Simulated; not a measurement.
C$_{3}$H$_{2}$Ca

```xyz
6

C    -0.5597   -0.3847   -0.0979
C    -0.0310    0.9430   -0.1764
C    -1.5290   -1.1992   -0.0379
Ca   -2.4842    0.8157   -0.1241
H     0.5558    1.2782    0.6966
H     0.5227    1.1852   -1.1002
```

Geometry: r2SCAN-D4/def2-SVP.

Computed with an electronic-structure code, isolated molecule in a Gaussian basis; Kohn-Sham density functional theory, functional PBE0.

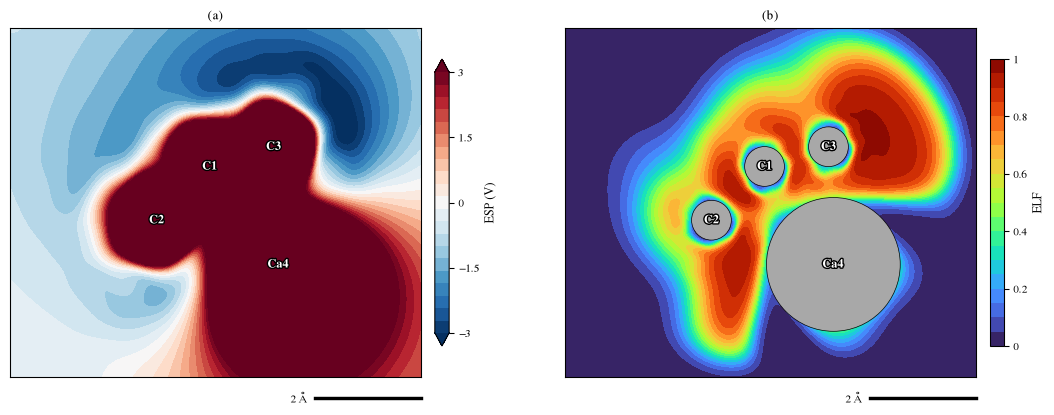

Figure 1. (a) electrostatic potential; (b) ELF on the plane of atoms C1, Ca4 and C2. Grey discs cover the atomic cores in the ELF map.

**What does the map show?**

The section cuts through C and Ca sites.
C–C (1.27 Å): the ELF peaks at about 0.85 between the atoms: a short, multiple covalent bond.
C–Ca (2.23 Å): the ELF peaks at about 0.75 in the valence shell of C, 0.7 Å from its nucleus, and is about 0.25 at the midpoint.
C–C (1.43 Å): the ELF peaks at about 0.95 between the atoms; a covalent bond.
C–Ca (2.46 Å): the ELF peaks at about 0.90 in the valence shell of C, 0.6 Å from its nucleus, and is about 0.20 at the midpoint.
In this plane, outside the dense part of the molecule, the potential is most negative (−3.4 V) near C3.

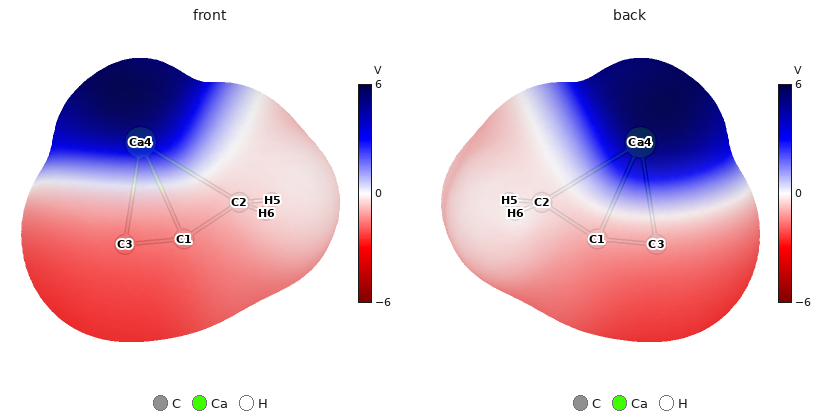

Figure 2. The electrostatic potential painted on the density surface at 0.001 e/bohr³, seen from the front and from behind; red is negative and blue positive.

**Which sites attract a positive test charge, and which a negative one?**

A positive charge is drawn to the negative regions and a negative charge to the positive ones. The most negative region (about −2.4 V) lies over C3, the most positive (about +5.8 V) over Ca4.

**How polar is the molecule by this calculation?**

Its dipole moment is 9.86 D.

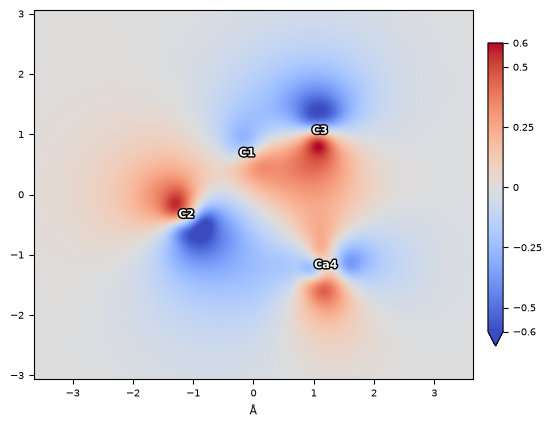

Figure 3. The HOMO on the plane of atoms C2, C1 and Ca4 (values in Å⁻³ᐟ²; the overall sign is arbitrary).

**Where does this orbital lie, and at what energy?**

By Hirshfeld shares it lies mainly on C2 (about 30 %), C3 (about 30 %), Ca4 (about 20 %) and C1 (about 15 %). Its energy is −4.62 eV.

Cost: the run behind this (6 atoms in its input) needed 6.9 s of wall time on one thread of Arm Neoverse V1. Command: `dft run input.yaml --threads 1 --pin off --max-ram 2610MiB --events-out events.jsonl --progress --plain --runs-dir runs`. The host was shared, so the time is rough. The program was a development build.
